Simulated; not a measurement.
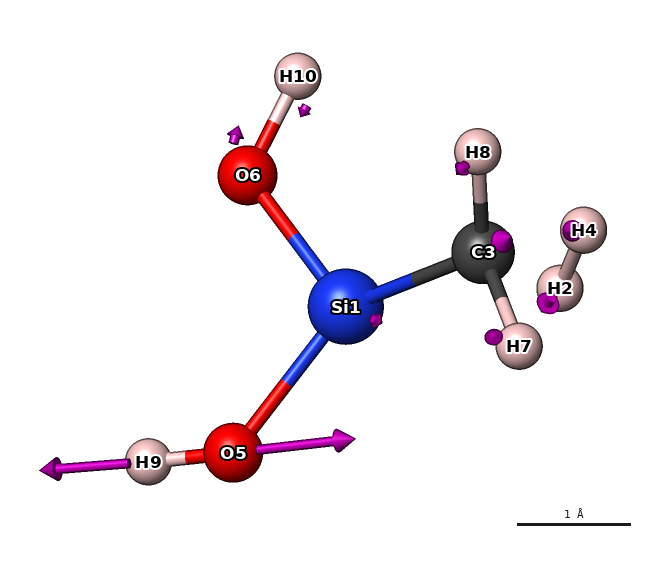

Arrows show the forces on the atoms, 0.08 Å of arrow for 1 eV/Å; forces under a tenth of the largest aren't drawn. Level of theory: PBE0-D4/def2-TZVPP.

Question: Which bond do the forces act along most?

Answer: O5–H9, now 0.827 Å: the forces push its atoms apart, so a first step downhill lengthens it.

List the force components in the frame of the picture (x right, y up, z towards the viewer), in eV/Å.

| atom | Fx | Fy | Fz |
| --- | --- | --- | --- |
| Si1 | 1.14 | −0.51 | −0.77 |
| H2 | −1.29 | −1.64 | −3.20 |
| C3 | 1.76 | 1.03 | 3.89 |
| H4 | −1.06 | −0.07 | 2.93 |
| O5 | 10.94 | 1.25 | 5.16 |
| O6 | 0.59 | 2.02 | −0.38 |
| H7 | −0.28 | 1.14 | −2.03 |
| H8 | −1.05 | −1.15 | −1.05 |
| H9 | −10.01 | −0.80 | −4.70 |
| H10 | −0.73 | −1.28 | 0.15 |

The PBE0-D4/def2-TZVPP run behind this (10 atoms in its input) took 2.8 s (wall time) on 8 threads of Arm Neoverse N1. The host was shared with other jobs. The program was a development build.
